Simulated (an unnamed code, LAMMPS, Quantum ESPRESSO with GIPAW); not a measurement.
# What 17O NMR sees in a model amorphous hafnia

The model is an amorphous hafnia of 33 atoms, Hf11O22, relaxed by DFT.

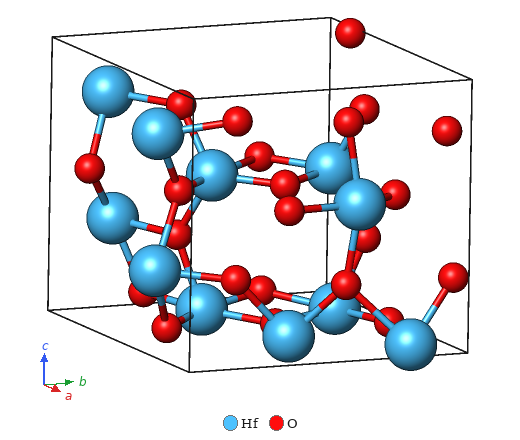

The relaxed model (hafnium blue, oxygen red). Bonds to atoms that aren't drawn are left out.

| atom | surroundings | mean bond (Å) | bridge angle (°) |
| --- | --- | --- | --- |
| O12 | O on 3 (HfHfHf) | 2.111 | - |
| O13 | O on 3 (HfHfHf) | 2.130 | - |
| O14 | O on 3 (HfHfHf) | 2.044 | - |
| O15 | O on 3 (HfHfHf) | 2.078 | - |
| O16 | O on 3 (HfHfHf) | 2.145 | - |
| O17 | O on 3 (HfHfHf) | 2.176 | - |
| O18 | O on 3 (HfHfHf) | 2.135 | - |
| O19 | O on 4 (HfHfHfHf) | 2.212 | - |
| O20 | O on 3 (HfHfHf) | 2.071 | - |
| O21 | O on 3 (HfHfHf) | 2.096 | - |
| O22 | O on 3 (HfHfHf) | 2.218 | - |
| O23 | O on 3 (HfHfHf) | 2.099 | - |
| O24 | O on 3 (HfHfHf) | 2.146 | - |
| O25 | O on 3 (HfHfHf) | 2.123 | - |
| O26 | O on 3 (HfHfHf) | 2.066 | - |
| O27 | O on 3 (HfHfHf) | 2.086 | - |
| O28 | O on 3 (HfHfHf) | 2.093 | - |
| O29 | O on 3 (HfHfHf) | 2.053 | - |
| O30 | bridging Hf-O-Hf | 1.985 | 112 |
| O31 | O on 3 (HfHfHf) | 2.168 | - |
| O32 | O on 4 (HfHfHfHf) | 2.260 | - |
| O33 | O on 3 (HfHfHf) | 2.184 | - |

**Question.** What NMR parameters does DFT with PBE give for these sites (GIPAW shieldings, PAW field gradients)?

σ_iso holds no macroscopic shape term. C_Q is for 17O.

| atom | σ_iso (ppm) | span (ppm) | C_Q (MHz) | η_Q |
| --- | --- | --- | --- | --- |
| O12 | -98.0 | 141.6 | 0.57 | 0.81 |
| O13 | -114.3 | 221.4 | 1.71 | 0.29 |
| O14 | -109.8 | 211.2 | 2.15 | 0.50 |
| O15 | -172.0 | 90.8 | -0.98 | 0.76 |
| O16 | -101.0 | 183.8 | 1.31 | 0.56 |
| O17 | -109.3 | 241.5 | 2.18 | 0.99 |
| O18 | -121.7 | 296.0 | 1.93 | 0.74 |
| O19 | -61.0 | 222.4 | 1.28 | 0.58 |
| O20 | -93.5 | 229.7 | 1.75 | 0.53 |
| O21 | -147.5 | 177.0 | 1.67 | 0.38 |
| O22 | -112.2 | 327.6 | -1.42 | 0.71 |
| O23 | -159.7 | 176.1 | 2.25 | 0.55 |
| O24 | -114.5 | 225.2 | -2.21 | 0.70 |
| O25 | -143.5 | 233.1 | 1.67 | 0.91 |
| O26 | -93.8 | 224.6 | 1.50 | 0.93 |
| O27 | -111.6 | 146.8 | -0.75 | 0.89 |
| O28 | -162.6 | 142.8 | 1.62 | 0.62 |
| O29 | -94.0 | 200.2 | 1.69 | 0.57 |
| O30 | -216.4 | 358.9 | 0.88 | 0.78 |
| O31 | -116.3 | 415.9 | -1.21 | 0.71 |
| O32 | -63.4 | 184.7 | 1.33 | 0.97 |
| O33 | -162.3 | 240.9 | 2.10 | 0.11 |

A cell this small, quenched at 50 K/ps, samples local units but gives no reliable shares of them. The swapped cations sit on sites inherited from the quenched model, so the network has not adjusted to them beyond a local relaxation. In tests on four oxide crystals this set-up gave field gradients 4 to 9 % above those of a second PAW code at oxygen, and 6 % below at Al in corundum. Spin-orbit coupling is missing, which matters for the heavy atoms and their light neighbours. Semilocal functionals place the empty d states of Hf too low, which deshields neighbouring O and F too much. The k mesh (2×2×2, shifted) is coarse and was not converged for this cell. The reference line of 17O has a scatter of 5.0 ppm.

Simulated data, not a measurement (program: the unnamed code and Quantum ESPRESSO with GIPAW).

Measured cost of this study's runs, whether or not they are used above (PBE, HfO2, 33 atoms, k-mesh 2×2×2), on shared hosts:

| program | run | cutoff | hardware | wall time |
| --- | --- | --- | --- | --- |
| unnamed code | SCF and fields at the nuclei | 420 eV | 4 threads of Arm Neoverse V2 | 29 s |

Each time is that of one step. Some steps read the files of earlier runs, which need not all be listed here.

[Hosts, paths, dates, database ids (printed as entryN), source tags and the programs' standing remarks are cut or masked in the printed files.]

[Where a shifted k mesh is named, it is that of the shielding runs; field gradients and relaxations by the unnamed code can have run on the unshifted mesh.]

[This study's Quantum ESPRESSO runs used a patched development version (8.0dev).]
